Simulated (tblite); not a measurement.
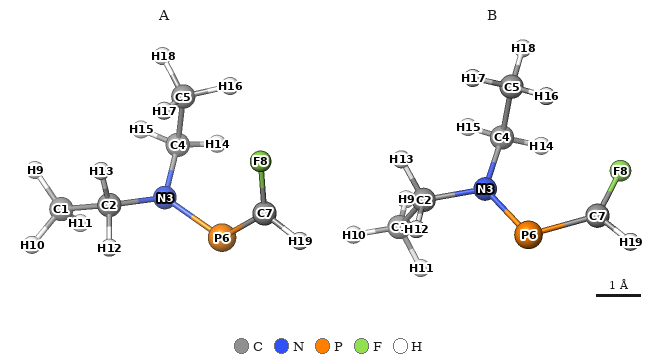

Two geometries of C₅H₁₁FNP, drawn at one scale. One is the start of a relaxation, the other its converged end. The picture is a ball-and-stick view, seen at a tilt.

Computed with GFN2-xTB geometry optimisation, gas phase (tblite 0.8.0). 

> Which one is relaxed?

Structure B is the relaxed one. After 146 geometry steps the energy has fallen by 1.164 eV. The largest move after the best rigid fit is that of F8, 2.13 Å. Largest moves by element: F 2.13 Å, H 1.54 Å, P 0.88 Å, C 0.70 Å, N 0.61 Å. Near-neighbour distances that change, for instance: N3–P6 1.742 → 1.673 Å, C4–H15 1.144 → 1.093 Å, C2–N3 1.414 → 1.453 Å, C1–H10 1.125 → 1.087 Å. Bond angles that change, for instance: N3–P6–C7 122.7° → 109.9°, C4–N3–P6 117.8° → 127.1°, N3–C4–H14 116.6° → 109.6°. Groups turn about N3–P6 by about 75°, C4–C5 by about 40°, C1–C2 by about 40°.
